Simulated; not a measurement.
## Electronic structure of CH$_{3}$BClIn (SMILES ClB[CH2][In]) in real space

The calculation's input:

```
crystal:
  periodic: [false, false, false]
  atoms:
    - {symbol: C, position_ang: [-0.487945, 3.201395, 0.326762]}
    - {symbol: B, position_ang: [-0.740686, 1.747978, 0.360042]}
    - {symbol: Cl, position_ang: [-1.165359, 0.916162, -1.237957]}
    - {symbol: In, position_ang: [1.295287, 2.806668, -1.402545]}
    - {symbol: H, position_ang: [-0.522536, 0.979800, 1.260230]}
    - {symbol: H, position_ang: [-0.982615, 3.842618, -0.420200]}
    - {symbol: H, position_ang: [-0.179993, 3.745032, 1.228075]}
basis:
  gaussian:
    orbitals: def2-TZVPD
hamiltonian:
  xc: {name: PBE0}
output: {forces: true, orbitals: {seedname: orbitals}}
```

Run with:

```sh
dft run input.yaml --threads 1 --pin off --max-ram 2610MiB --events-out events.jsonl --progress --plain --runs-dir runs
```

Geometry: B3LYP-D3(BJ)/def2-SVP; core potentials replace the inner electrons of In.

The calculation used isolated molecule in a Gaussian basis; Kohn-Sham density functional theory, functional PBE0.

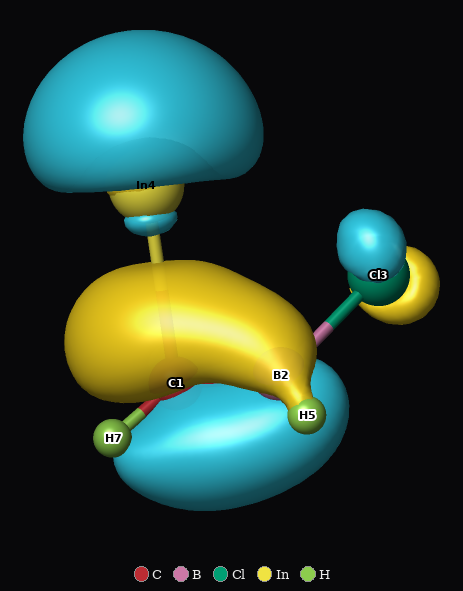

Figure 1. The HOMO at ±0.1 Å⁻³ᐟ² (yellow and cyan are the two phases), seen at a tilt.

Question: Where does this orbital lie, and at what energy?

Answer: It lies mainly on In4 (about 35 %), C1 (about 35 %) and B2 (about 15 %). Its energy is −6.22 eV.

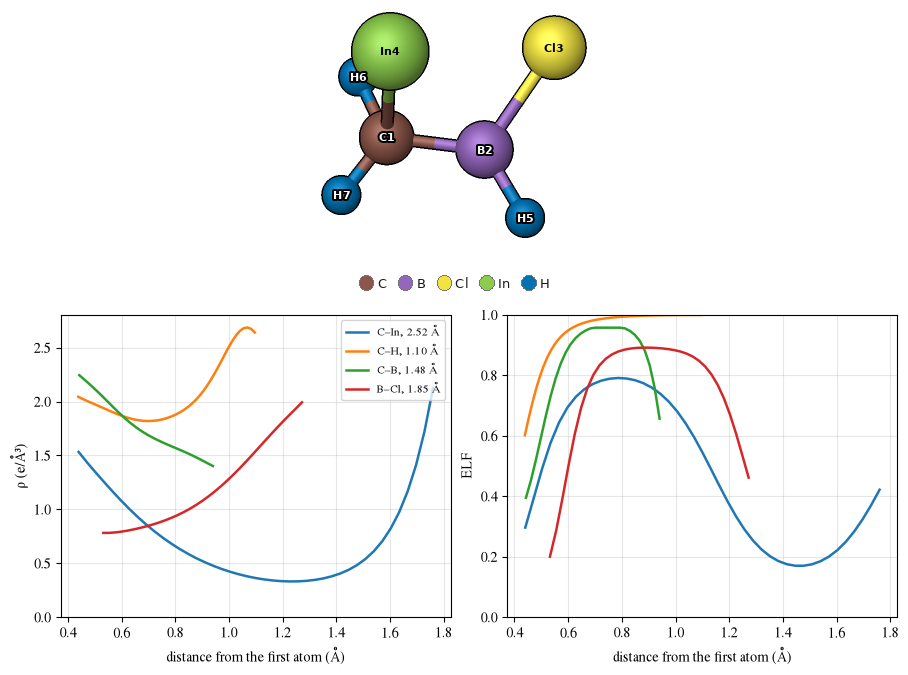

Figure 2. Electron density and ELF along straight lines between neighbouring atoms. The curves leave out the atomic cores. The structure is drawn too.

Question: Compare the contacts.

Answer: C–In (2.52 Å): ρ at the midpoint is about 0.33 e/Å³; the ELF peaks at about 0.80 in the valence shell of C, 0.8 Å from its nucleus, and drops to about 0.15 between the two atoms.
C–H (1.10 Å): ρ at the midpoint is about 1.9 e/Å³; the ELF climbs to about 1 towards the hydrogen, as it does in any bond to H: an ordinary covalent bond to hydrogen.
C–B (1.48 Å): the density is about 1.6 e/Å³ at the midpoint; the ELF peaks at about 0.95 between the atoms; localised, covalent bonding.
B–Cl (1.85 Å): ρ is about 1.1 e/Å³ halfway; the ELF peaks at about 0.90 between the atoms; a shared but strongly polarised pair.

Cost: the run behind this (7 atoms in its input) took 13 s of wall time on one thread of Arm Neoverse V1. The host was shared with other jobs. The program was a development build.
